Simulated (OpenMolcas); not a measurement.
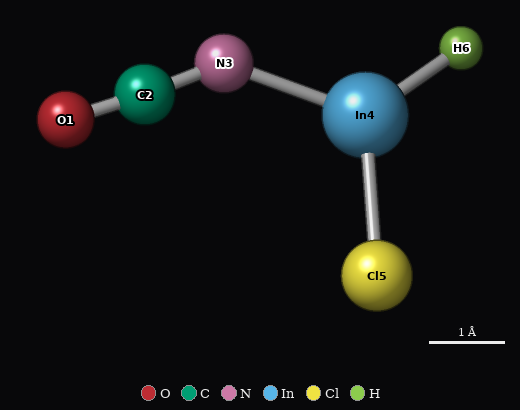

Figure 1. The input geometry (ball-and-stick view, seen at a tilt; atoms are numbered from 1 in the order of the input). Sticks mark near contacts. Bond lengths as drawn: Cl–In 2.32 Å, C–N 1.21 Å, C–O 1.17 Å, H–In 1.69 Å and In–N 2.02 Å.

Single-point calculation, with input and output: CHClInNO (part 1 of 4)

CHClInNO, computed with CASSCF/ANO-R1, sfX2C (OpenMolcas 26.06).

The geometry comes from this level: PBE0-D4/def2-TZVP.

### Input file
```
>>> EXPORT MOLCAS_PRINT=2

&GATEWAY
 Coord = geom.xyz
 Basis = ANO-R0
 Group = NoSym

&SEWARD

&RASSCF
 FileOrb = $CurrDir/step1.LocOrb
 Alter = 2
 1 35 44
 1 45 47
 Spin = 1
 Nactel = 2 0 0
 Inactive = 43
 Ras2 = 2
 OrbListing = Nothing
>>> COPY $Project.RunFile RUNFIL1
>>> COPY $Project.RasOrb INPORB

&GATEWAY
 Coord = geom.xyz
 Basis = ANO-R1
 Group = NoSym
 RICD

&SEWARD
>>> COPY $Project.RunFile RUNFIL2

&EXPBAS

&RASSCF
 FileOrb = $Project.ExpOrb
 Spin = 1
 Nactel = 2 0 0
 Inactive = 43
 Ras2 = 2
 OrbListing = Nothing
```

### File geom.xyz
```
6

O      1.628000    -2.320400     0.058100
C      0.896600    -1.470900     0.379300
N      0.136700    -0.626900     0.782100
In    -0.744200     1.027900     0.031300
Cl    -0.127000     1.382000    -2.172000
H     -1.790100     2.008300     0.921200
```

Hardware: 1 thread of Intel Xeon @ 2.90GHz (Ice Lake), 64 GiB of memory available, shared host.

Launched with:
```bash
export MOLCAS_MEM=1860
pymolcas step2.inp > step2.log
```

### What the program printed
```
--- Start Module: gateway ---

                                              &GATEWAY

                       available to each process: 1.9 GB of memory, 1 thread

++    Symmetry information:
      ---------------------

                    Character Table for C1

                             E
                    a        1  x, y, xy, Rz, z, xz, Ry, yz, Rx, I
--

++    Basis set information:
      ----------------------

      Basis set label: O.ANO-R...2S1P.

      Electronic valence basis set:
      ------------------
      Associated Effective Charge   8.000000 au
      Associated Actual Charge      8.000000 au
      Nuclear Model: Finite nucleus - Gaussian distribution
        Gaussian exponent, Xi/bohr**(-2):  5.86314E+08

      Shell  nPrim  nBasis  Cartesian Spherical Contaminant
         s      13       2        X
         p       8       1        X

      Basis set label: C.ANO-R...2S1P.

      Electronic valence basis set:
      ------------------
      Associated Effective Charge   6.000000 au
      Associated Actual Charge      6.000000 au
      Nuclear Model: Finite nucleus - Gaussian distribution
        Gaussian exponent, Xi/bohr**(-2):  6.80775E+08

      Shell  nPrim  nBasis  Cartesian Spherical Contaminant
         s      12       2        X
         p       7       1        X

      Basis set label: N.ANO-R...2S1P.

      Electronic valence basis set:
      ------------------
      Associated Effective Charge   7.000000 au
      Associated Actual Charge      7.000000 au
      Nuclear Model: Finite nucleus - Gaussian distribution
        Gaussian exponent, Xi/bohr**(-2):  6.28656E+08

      Shell  nPrim  nBasis  Cartesian Spherical Contaminant
         s      13       2        X
         p       8       1        X

      Basis set label: IN.ANO-R...5S4P2D.

      Electronic valence basis set:
      ------------------
      Associated Effective Charge  49.000000 au
      Associated Actual Charge     49.000000 au
      Nuclear Model: Finite nucleus - Gaussian distribution
        Gaussian exponent, Xi/bohr**(-2):  1.95486E+08

      Shell  nPrim  nBasis  Cartesian Spherical Contaminant
         s      23       5        X
         p      18       4        X
         d      12       2                 X

      Basis set label: CL.ANO-R...3S2P.

      Electronic valence basis set:
      ------------------
      Associated Effective Charge  17.000000 au
      Associated Actual Charge     17.000000 au
      Nuclear Model: Finite nucleus - Gaussian distribution
        Gaussian exponent, Xi/bohr**(-2):  3.84638E+08

      Shell  nPrim  nBasis  Cartesian Spherical Contaminant
         s      17       3        X
         p      11       2        X

      Basis set label: H.ANO-R...1S.

      Electronic valence basis set:
      ------------------
      Associated Effective Charge   1.000000 au
      Associated Actual Charge      1.000000 au
      Nuclear Model: Finite nucleus - Gaussian distribution
        Gaussian exponent, Xi/bohr**(-2):  2.12482E+09

      Shell  nPrim  nBasis  Cartesian Spherical Contaminant
         s       7       1        X
--

++    Molecular structure info:
      -------------------------

                    ************************************************
                    **** Cartesian Coordinates / bohr, angstrom ****
                    ************************************************

     Center  Label                x              y              z                     x              y              z
        1      O1               3.076474      -4.384921       0.109793              1.628000      -2.320400       0.058100
        2      C2               1.694328      -2.779598       0.716773              0.896600      -1.470900       0.379300
        3      N3               0.258326      -1.184669       1.477955              0.136700      -0.626900       0.782100
        4      IN4             -1.406334       1.942449       0.059148             -0.744200       1.027900       0.031300
        5      CL5             -0.239995       2.611602      -4.104485             -0.127000       1.382000      -2.172000
        6      H6              -3.382799       3.795137       1.740816             -1.790100       2.008300       0.921200

                    ***************************************
                    *    InterNuclear Distances / bohr    *
                    ***************************************

               1 O1            2 C2            3 N3            4 IN4           5 CL5           6 H6
    1 O1       0.000000
    2 C2       2.203591        0.000000
    3 N3       4.478330        2.277125        0.000000
    4 IN4      7.754595        5.687206        3.816147        0.000000
    5 CL5      8.815352        7.486733        6.769315        4.375381        0.000000
    6 H6      10.549682        8.369769        6.174573        3.188553        6.741329        0.000000

                    *******************************************
                    *    InterNuclear Distances / angstrom    *
                    *******************************************

               1 O1            2 C2            3 N3            4 IN4           5 CL5           6 H6
    1 O1       0.000000
    2 C2       1.166090        0.000000
    3 N3       2.369830        1.205003        0.000000
    4 IN4      4.103555        3.009540        2.019418        0.000000
    5 CL5      4.664883        3.961809        3.582167        2.315352        0.000000
    6 H6       5.582651        4.429091        3.267443        1.687309        3.567358        0.000000

                    **************************************
                    *    Valence Bond Angles / degree    *
                    **************************************
                          Atom centers                 Phi
                      1 O1       2 C2       3 N3       176.26
--

            Nuclear Potential Energy            502.37108372 au

--- Stop Module: gateway /rc=_RC_ALL_IS_WELL_ ---

--- Start Module: seward ---

                                              &SEWARD

                       available to each process: 1.9 GB of memory, 1 thread

               SEWARD will generate:
                  Multipole Moment integrals up to order  2
                  Kinetic Energy integrals
                  Nuclear Attraction integrals (finite nuclei - Gaussian type)
                  One-Electron Hamiltonian integrals
                  Velocity integrals
                  Relativistic X2C integrals
                  Orbital angular momentum around ( -0.5197   1.0279  -0.5388 )
                  Velocity quadrupole around ( -0.5197   1.0279  -0.5388 )
                  Atomic mean-field integrals
                  Two-Electron Repulsion integrals

                   Integrals are discarded if absolute value <: 1.00E-14
                   Integral cutoff threshold is set to       <: 1.00E-16

            Nuclear Potential Energy            502.37108372 au

      Basis set specifications :
      Symmetry species         a
      Basis functions           52

--- Stop Module: seward /rc=_RC_ALL_IS_WELL_ ---
--- Module seward spent 6 seconds ---

--- Start Module: rasscf ---

                                              &RASSCF

                       available to each process: 1.9 GB of memory, 1 thread

      Header of the ONEINT file:
      --------------------------

      OrdInt status: non-squared

      Cartesian coordinates in angstrom:
      -----------------------------------------------------
      No.  Label        X            Y            Z
      -----------------------------------------------------
       1   O1         1.62800000  -2.32040000   0.05810000
       2   C2         0.89660000  -1.47090000   0.37930000
       3   N3         0.13670000  -0.62690000   0.78210000
       4   IN4       -0.74420000   1.02790000   0.03130000
       5   CL5       -0.12700000   1.38200000  -2.17200000
       6   H6        -1.79010000   2.00830000   0.92120000
      -----------------------------------------------------
      Nuclear repulsion energy =  502.37108372

++    Wave function specifications:
      -----------------------------

      Number of closed shell electrons          86
      Number of electrons in active shells       2
      Max number of holes in RAS1 space          0
      Max nr of electrons in RAS3 space          0
      Number of inactive orbitals               43
      Number of active orbitals                  2
      Number of secondary orbitals               7
      Spin quantum number                      0.0
      State symmetry                             1
--

++    Orbital specifications:
      -----------------------

      Symmetry species                           1
                                                 a
      Frozen orbitals                            0
      Inactive orbitals                         43
      Active orbitals                            2
      RAS1 orbitals                              0
      RAS2 orbitals                              2
      RAS3 orbitals                              0
      Secondary orbitals                         7
      Deleted orbitals                           0
      Number of basis functions                 52
--

++    CI expansion specifications:
      ----------------------------

      Number of CSFs                             3
      Number of spin combinations                3
      Number of determinants                     4
      Number of root(s) required                 1
      Root chosen for geometry opt.              1
      CI root used                               1

      highest root included in the CI            1
      max. size of the explicit Hamiltonian      3
--

++    Optimization specifications:
      ----------------------------

      RASSCF algorithm: Conventional
      Maximum number of macro iterations       200
      Maximum number of SX iterations          100
      Threshold for RASSCF energy            1.000E-08
      Threshold for max MO rotation          1.000E-01
      Threshold for max BLB element          1.000E-04
      Level shift parameter                  5.000E-01
      Make Quasi-Newton update
--

      The MO-coefficients are taken from the file:
      step1.LocOrb
      Title:Localised orbitals

      Total molecular charge    0.00

      Molecular orbitals exchanged:
        In symmetry  1 :  35  44
        In symmetry  1 :  45  47

      ************************************************************************************************************************
      *                                            Wave function control section                                             *
      ************************************************************************************************************************

                                         RASSCF iterations: Energy and convergence statistics
                                         ----------------------------------------------------
```

Cost: the OpenMolcas run behind this (6 atoms in its input) took 41 s of wall time on one thread of Intel Xeon Platinum 8375C (Ice Lake). The machine was shared, so the time is rough.
